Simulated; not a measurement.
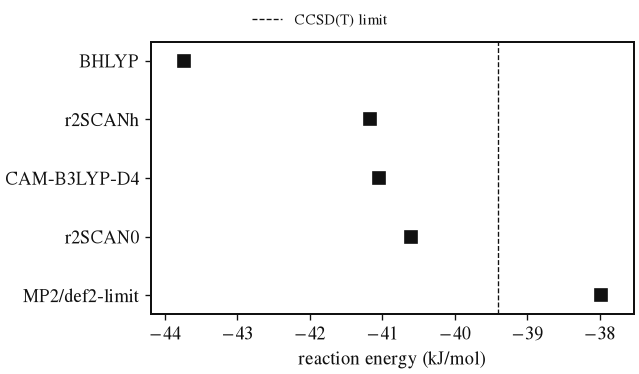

Electronic reaction energy of SiH₄O₄ (O[Si](O)(O)O) + HF (F) → SiH₃O₃F (O[Si](O)(O)F) + H₂O (O) (SMILES in brackets) at several levels (functionals in def2-TZVPP unless a basis is named), isolated molecules at PBE0-D4 triple-zeta geometries, minima by their frequencies, no zero-point or thermal terms. The line is frozen-core CCSD(T) at the basis limit (MP2 extrapolated from triple and quadruple zeta, plus CCSD(T) less MP2 in a smaller set). No dispersion term is added to BHLYP, r2SCANh and r2SCAN0.

**Which level comes closest to the line (CCSD(T) limit), and which misses most?**

Closest r2SCAN0 (−40.6 kJ/mol), against −39.4 kJ/mol; farthest BHLYP (−43.7 kJ/mol).

**Give the values.**

| level | kJ/mol | less CCSD(T) limit |
| --- | --- | --- |
| BHLYP | −43.7 | −4.3 |
| r2SCANh | −41.2 | −1.8 |
| CAM-B3LYP-D4 | −41.0 | −1.6 |
| r2SCAN0 | −40.6 | −1.2 |
| MP2/def2-limit | −38.0 | 1.4 |
| CCSD(T) limit | −39.4 | 0.0 |
